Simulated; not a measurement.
# Electronic density of states of liquid (K,Li)₂CO₃ at 1000 K

Liquid (K,Li)₂CO₃ at 1000 K. The cell, 114 atoms, is a snapshot of molecular dynamics with a classical force field. A PBE calculation by the program (a plane-wave cutoff of 420 eV and the Γ point alone). The curves show what each element contributes.

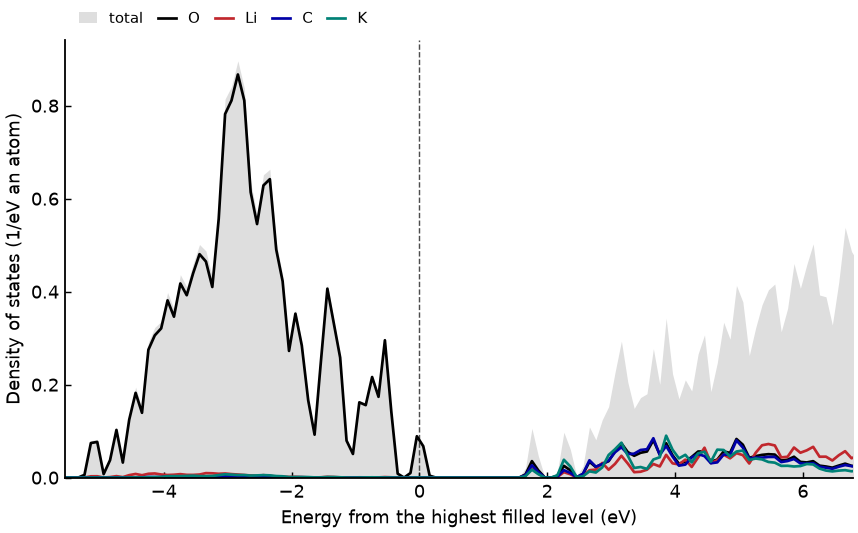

Filled and empty levels are 1.8 eV apart. Only the Γ point was run; other k-points may narrow this a little. The uppermost 1.5 eV of filled states are almost all O p. The coloured curves come from projections on atomic orbitals, which miss part of the empty states. Gaps from PBE are as a rule too small. This cell is one sample of the disorder; single levels at the edges of the gap, and with them its width, differ from sample to sample.

Cost of the run (SCF and DOS, PBE, K14Li24C19O57, 114 atoms, k-mesh 1×1×1, cutoff 420 eV): 13 s of wall time on 4 threads of Intel Xeon 6975P-C (Granite Rapids), shared host.
